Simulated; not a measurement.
Nudged elastic band, with input and output: C₃H₆S (part 2 of 2)

Continued. System: C₃H₆S. Method: RKS PBE0-D4/6-31G. It belongs to a series of runs on one base structure; here: band between the two ends.

Geometry of the input (Å):
```
C  -0.5535  1.0480  0.0505
C  -0.2033  -0.4060  0.4137
C  0.9511  -0.9006  -0.3848
S  0.9370  -2.1885  -1.4396
H  -0.8672  1.1194  -0.9954
H  -1.3727  1.4083  0.6799
H  0.3043  1.7138  0.1959
H  -1.0667  -1.0620  0.2689
H  0.0744  -0.4469  1.4792
H  1.8796  -0.3366  -0.2653
```

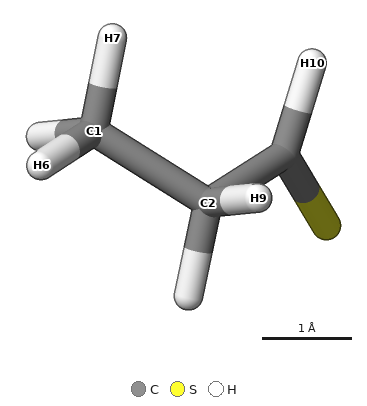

Figure 1. The structure as given in the input (stick view, seen at a tilt; atoms are numbered from 1 in the order of the input).

```
Total energy: -14031.31732816 eV, -515.6414010412 hartree
Atom 0 at    -0.656794     1.022632     0.021784 Å, force    -0.007987     0.011894    -0.001332 eV/Å
Atom 1 at     0.191122    -0.131197     0.569803 Å, force     0.014931    -0.009582    -0.000479 eV/Å
Atom 2 at     1.049864    -0.920277    -0.197192 Å, force    -0.007086     0.005361     0.000873 eV/Å
Atom 3 at     0.232354    -1.746534    -1.544159 Å, force    -0.006516     0.002169     0.004965 eV/Å
Atom 4 at    -0.826199     0.924808    -1.053166 Å, force     0.001259    -0.001702    -0.002643 eV/Å
Atom 5 at    -1.627918     1.080677     0.521931 Å, force    -0.001694    -0.003026     0.000235 eV/Å
Atom 6 at    -0.128364     1.967128     0.205970 Å, force     0.000818    -0.005440     0.002454 eV/Å
Atom 7 at    -0.693630    -1.094876    -0.210012 Å, force     0.000725    -0.000973    -0.007527 eV/Å
Atom 8 at     0.471439     0.021578     1.613981 Å, force     0.001863     0.002041    -0.002606 eV/Å
Atom 9 at     2.071124    -1.175140     0.073962 Å, force     0.003688    -0.000741     0.006060 eV/Å
Dipole moment:     0.072667     0.373181     0.457022 e Å
this run last wrote the band of iteration 16 to [file]
```

## The last band as extended XYZ (Å, eV, eV/Å)
```
10
Properties=species:S:1:pos:R:3:forces:R:3 image=0 energy=-14034.18269
C    -0.5535    1.0480    0.0505    0.0031   0.0069   0.0004
C    -0.2033   -0.4060    0.4137    0.0001  -0.0062   0.0042
C     0.9511   -0.9006   -0.3848   -0.0052  -0.0114  -0.0061
S     0.9370   -2.1885   -1.4396   -0.0037  -0.0066  -0.0005
H    -0.8672    1.1194   -0.9954   -0.0018   0.0005   0.0009
H    -1.3727    1.4083    0.6799    0.0002  -0.0008   0.0007
H     0.3043    1.7138    0.1959   -0.0015  -0.0019  -0.0010
H    -1.0667   -1.0620    0.2689   -0.0001   0.0026  -0.0026
H     0.0744   -0.4469    1.4792   -0.0023   0.0003  -0.0010
H     1.8796   -0.3366   -0.2653    0.0112   0.0167   0.0051
10
Properties=species:S:1:pos:R:3:forces:R:3 image=1 energy=-14034.16444
C    -0.5712    1.0226    0.0091    0.0031  -0.0002   0.0026
C    -0.1627   -0.3904    0.4771   -0.0080  -0.0068  -0.0035
C     0.9645   -0.9137   -0.3453   -0.0023   0.0040  -0.0012
S     0.8056   -1.9015   -1.6769    0.0124  -0.0208   0.0120
H    -0.8623    1.0006   -1.0454   -0.0077   0.0028   0.0048
H    -1.4242    1.3762    0.5964    0.0131   0.0125   0.0119
H     0.2470    1.7405    0.1263    0.0160  -0.0114  -0.0058
H    -1.0228   -1.0617    0.3936   -0.0099  -0.0041  -0.0088
H     0.1438   -0.3452    1.5310   -0.0119  -0.0130  -0.0010
H     1.9653   -0.5786   -0.0630   -0.0049   0.0369  -0.0110
10
Properties=species:S:1:pos:R:3:forces:R:3 image=2 energy=-14034.09969
C    -0.6082    1.0237   -0.0139    0.0083  -0.0188  -0.0084
C    -0.0759   -0.3276    0.5086   -0.0545  -0.0424  -0.0013
C     0.9863   -0.9465   -0.3411   -0.0313   0.0066  -0.0196
S     0.6729   -1.7141   -1.7873    0.1057   0.0159  -0.0572
H    -0.8104    0.9605   -1.0870   -0.0093  -0.0082  -0.0078
H    -1.5486    1.2532    0.4971    0.0290   0.0684   0.0031
H     0.0874    1.8484    0.1667    0.0802  -0.0593  -0.0335
H    -0.9194   -1.0258    0.5035   -0.0807  -0.0272   0.1588
H     0.2817   -0.2098    1.5386   -0.0246  -0.0435  -0.0124
H     2.0172   -0.9132    0.0177   -0.0226   0.1085  -0.0216
10
Properties=species:S:1:pos:R:3:forces:R:3 image=3 energy=-14033.40576
C    -0.6321    1.0522    0.0034    0.1072   0.1295  -0.1115
C     0.0424   -0.2344    0.5087   -0.6640  -0.4584  -0.2704
C     1.0481   -0.9555   -0.3088   -0.0130  -0.1551  -0.5356
S     0.4444   -1.7634   -1.6554    0.9743  -0.1391  -0.4714
H    -0.8155    0.9600   -1.0696    0.0011   0.1212  -0.0810
H    -1.6060    1.1129    0.5056    0.1051   0.1511  -0.0598
H    -0.0825    1.9707    0.2119    0.2004   0.0239  -0.0374
H    -0.7487   -0.9751    0.2128   -0.2631   0.5422   2.0659
H     0.3617   -0.1006    1.5587   -0.4672  -0.5141  -0.2872
H     2.0712   -1.1179    0.0357    0.0191   0.2989  -0.2115
10
Properties=species:S:1:pos:R:3:forces:R:3 image=4 energy=-14031.31731
C    -0.6568    1.0226    0.0218   -0.0080   0.0119  -0.0013
C     0.1911   -0.1312    0.5698    0.0149  -0.0096  -0.0005
C     1.0499   -0.9203   -0.1972   -0.0071   0.0054   0.0009
S     0.2324   -1.7465   -1.5442   -0.0065   0.0022   0.0050
H    -0.8262    0.9248   -1.0532    0.0013  -0.0017  -0.0026
H    -1.6279    1.0807    0.5219   -0.0017  -0.0030   0.0002
H    -0.1284    1.9671    0.2060    0.0008  -0.0054   0.0025
H    -0.6936   -1.0949   -0.2100    0.0007  -0.0010  -0.0075
H     0.4714    0.0216    1.6140    0.0019   0.0020  -0.0026
H     2.0711   -1.1751    0.0740    0.0037  -0.0007   0.0061
10
Properties=species:S:1:pos:R:3:forces:R:3 image=5 energy=-14033.23842
C    -0.6497    1.0043    0.0569    0.0169  -0.0360   0.0972
C     0.3765    0.0526    0.6116    0.4231   0.4027   0.1001
C     1.0471   -0.8802   -0.0784   -0.0208   0.0735   0.2123
S     0.1839   -1.6778   -1.4825   -0.1258   0.1830   0.1237
H    -0.8092    0.8799   -1.0193    0.0304  -0.0839   0.0968
H    -1.6262    1.0129    0.5536    0.0139  -0.1509   0.1060
H    -0.2138    2.0038    0.1982   -0.1780   0.0789   0.0117
H    -0.9030   -1.3792   -0.6768   -0.4776  -0.6281  -1.0456
H     0.6702    0.2249    1.6406    0.4613   0.4275   0.0504
H     2.0071   -1.2924    0.1991   -0.1433  -0.2667   0.2473
10
Properties=species:S:1:pos:R:3:forces:R:3 image=6 energy=-14033.86764
C    -0.6270    1.0427    0.0797   -0.0019   0.0049   0.0146
C     0.4730    0.1820    0.6137    0.0410   0.0422   0.0125
C     0.9691   -0.9199    0.0446   -0.0259  -0.0276   0.0017
S     0.2794   -1.7283   -1.4447    0.0317  -0.0012   0.0181
H    -0.7975    0.8598   -0.9863   -0.0018  -0.0008   0.0222
H    -1.5797    0.8960    0.6062    0.0150  -0.0387   0.0298
H    -0.3580    2.0981    0.1988   -0.0460   0.0292   0.0105
H    -1.0361   -1.5346   -1.0978   -0.0486  -0.0431  -0.1329
H     0.9259    0.4948    1.5533    0.0876   0.0751  -0.0341
H     1.8340   -1.4418    0.4353   -0.0511  -0.0401   0.0577
10
Properties=species:S:1:pos:R:3:forces:R:3 image=7 energy=-14033.87267
C    -0.6442    1.0689    0.0849    0.0007  -0.0300  -0.0009
C     0.4251    0.1827    0.6347    0.0070   0.0171   0.0203
C     0.9252   -0.9385    0.1088    0.0345  -0.0123  -0.0091
S     0.4562   -1.7567   -1.4594   -0.0286  -0.0151   0.0140
H    -1.0783    0.6804   -0.8399    0.0094   0.0008  -0.0119
H    -1.4527    1.2125    0.8124   -0.0106  -0.0193  -0.0207
H    -0.2354    2.0641   -0.1344   -0.0098  -0.0040   0.0042
H    -0.9053   -1.5872   -1.3812   -0.0132   0.0526  -0.0009
H     0.8606    0.4981    1.5833    0.0004   0.0077  -0.0011
H     1.7318   -1.4755    0.5937    0.0100   0.0023   0.0061
10
Properties=species:S:1:pos:R:3:forces:R:3 image=8 energy=-14033.86748
C    -0.5959    1.1547    0.0477   -0.0006   0.0048   0.0045
C     0.4071    0.2202    0.6373    0.0004  -0.0050  -0.0047
C     0.8653   -0.9170    0.1071   -0.0010   0.0051   0.0165
S     0.3837   -1.5662   -1.5458   -0.0101  -0.0018  -0.0185
H    -0.8670    0.8610   -0.9692    0.0051   0.0012  -0.0018
H    -1.5087    1.1834    0.6570    0.0003   0.0005  -0.0022
H    -0.2015    2.1776    0.0209   -0.0011   0.0053   0.0034
H    -0.8159   -2.1364   -1.1781    0.0052  -0.0102   0.0027
H     0.8067    0.4942    1.6151   -0.0010   0.0026  -0.0003
H     1.6092   -1.5227    0.6109    0.0029  -0.0024   0.0005
10
Properties=species:S:1:pos:R:3:forces:R:3 image=9 energy=-14033.89684
C    -0.5844    1.2440    0.0621   -0.0044   0.0058   0.0039
C     0.3468    0.2366    0.6508    0.0017  -0.0069  -0.0004
C     0.7420   -0.9167    0.1045   -0.0094   0.0126   0.0017
S     0.2772   -1.4451   -1.5897   -0.0069   0.0042  -0.0101
H    -0.9459    0.9295   -0.9195   -0.0061   0.0019   0.0057
H    -1.4498    1.3966    0.7195    0.0052   0.0155   0.0073
H    -0.0926    2.2185   -0.0460    0.0088   0.0018  -0.0045
H    -0.3850   -2.5974   -1.2314    0.0246  -0.0303  -0.0020
H     0.7453    0.4665    1.6401   -0.0029  -0.0013   0.0007
H     1.4295   -1.5838    0.6126   -0.0105  -0.0035  -0.0024
10
Properties=species:S:1:pos:R:3:forces:R:3 image=10 energy=-14033.91661
C    -0.5845    1.2903    0.0837    0.0019   0.0087   0.0003
C     0.2845    0.2304    0.6792    0.0000   0.0020  -0.0014
C     0.6263   -0.9298    0.1124   -0.0072   0.0133   0.0046
S     0.1330   -1.4028   -1.5827   -0.0025  -0.0190  -0.0057
H    -1.1448    0.9127   -0.7773    0.0022   0.0021   0.0060
H    -1.2992    1.6712    0.8225    0.0087  -0.0043  -0.0097
H     0.0127    2.1477   -0.2557   -0.0102  -0.0099   0.0041
H     0.0896   -2.7578   -1.3577    0.0008   0.0185  -0.0019
H     0.6900    0.4292    1.6711    0.0004  -0.0075  -0.0049
H     1.2754   -1.6424    0.6074    0.0059  -0.0040   0.0085
```

## Key numbers

```json
{"quantity": "outcome", "value": "converged"}
{"quantity": "highest image above the start", "value": "2.865 eV"}
{"quantity": "highest image above the end", "value": "2.599 eV"}
{"quantity": "hardware", "value": "1 thread of Arm Neoverse V1, 24 GiB of memory available, shared host"}
{"quantity": "wall time", "value": "5.8 min"}
{"quantity": "peak memory", "value": "0.12 GiB"}
```

## Notes

Whether the highest image is a saddle point, and of what order, was not checked.
